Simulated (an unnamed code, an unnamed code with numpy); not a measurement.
## InP (6H polytype, cell built by hand): Seebeck coefficient, 300 K against p-type doping, fitted and tested on a withheld row

System: InP (6H polytype, cell built by hand), 6 In and 6 P in the cell, space group P6_3mc. Cell as run: a = 4.175, b = 4.175, c = 20.480 Å, angles 90.0, 90.0, 120.0°, 12 atoms. From the study “InP (6H polytype, cell built by hand): band edges, effective masses and transport”.

Method: DFT r2SCAN, scalar-relativistic, plane waves, PAW; PAW set soft_1 (unnamed code). Settings shared by all rows: cutoff 500 eV. Semilocal functionals usually give gaps that are too small, and light masses that are too light along with them. Spin–orbit coupling is left out, which can shift and split bands of the heavier elements. The cell was built by hand with ideal stacking and relaxed free-standing, without a substrate.

Boltzmann transport in rigid bands with a constant relaxation time, without phonon drag. Mean of the diagonal.

Results; the value marked ? is withheld:

```tsv
p-type doping (cm⁻³)	Seebeck coefficient, 300 K (μV/K)
1.000e17	723.3
1.000e18	525.1
3.000e18	?
1.000e19	328.7
3.000e19	238.1
1.000e20	146.4
3.000e20	77.1
1.000e21	29.3
```

**Question.** Choose a law, fit it, and give the withheld Seebeck coefficient, 300 K (p-type doping = 3.000e18 cm⁻³).

**Law.** For a non-degenerate semiconductor the Seebeck coefficient moves by (k/e) ln 10 = 198 μV/K for each decade of carriers, a straight line in log10 n. Only rows with |S| over 200 μV/K (a picked bound, near the onset of degeneracy) and past any maximum of |S| are used. In symbols, S = c0 + c1 log10 n, with Seebeck coefficient, 300 K in μV/K.

**Fit.** Least squares on 4 rows: the means are 18.3693 for log10 n and 453.8 for the value; the sums about the means are Sxx = 3.63615 and Sxy = -713.189. So c1 = Sxy/Sxx = -196.139 and c0 = 453.8 − c1 × 18.3693 = 4056.72.

```tsv
p-type doping (cm⁻³)	log10 n	computed	fit	computed − fit
1.000e17	17	723.3	722.36	0.94
1.000e18	18	525.1	526.22	-1.12
1.000e19	19	328.7	330.08	-1.38
3.000e19	19.477	238.1	236.52	1.58
```

The slope is -196 μV/K a decade, 99 % of the non-degenerate 198.

**Prediction.** At p-type doping = 3.000e18 cm⁻³, log10 n = 18.477, so the law predicts 432.66 μV/K. The computed value is 430.9 μV/K, 1.76 below the prediction (0.4 % of it). The row lies between fitted rows, so this is an interpolation. The miss is 1.4 times the rms residual of the fit, 1.28.

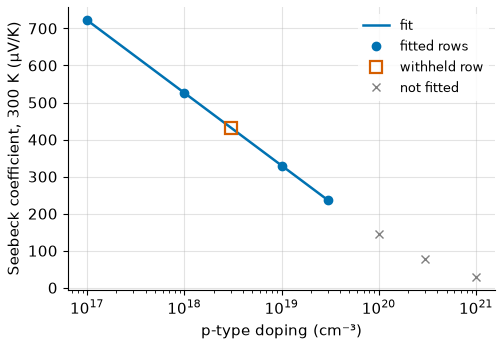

The rows, the fitted law and the withheld row.

Wall times in the study that this comes from, which may hold more runs than are used here (unnamed code, r2SCAN, InP, 12 atoms, cutoff 500 eV), all on 4 threads of Intel Xeon at 2.50GHz (Skylake/Cascade Lake), shared host:

| run | k-mesh | dense mesh | runs | wall time |
| --- | --- | --- | --- | --- |
| SCF | 6×6×1 | – | 1 | 23 s |
| cell relaxation | 6×6×2 | – | 2 | 2.5 min each |
| SCF, dense-mesh levels and bands, from a saved state | 6×6×2 | 12×12×2 | 1 | 2.5 min |
| SCF and states at listed k-points, from a saved state | 6×6×2 | – | 1 | 4.5 min |

Each time is that of one step. Some steps read the files of earlier runs, which need not all be listed here.

[Launcher and loader lines and one remark on files are left out of these logs.]

[Logs are printed without paths, hosts, clocks, repeated set-up lines and the standing remarks that a program may print on its own settings, such as how far it seeks lower states.]

[Hosts, paths, dates, database ids (printed as entryN), source tags and the programs' standing remarks are cut or masked in the printed files.]
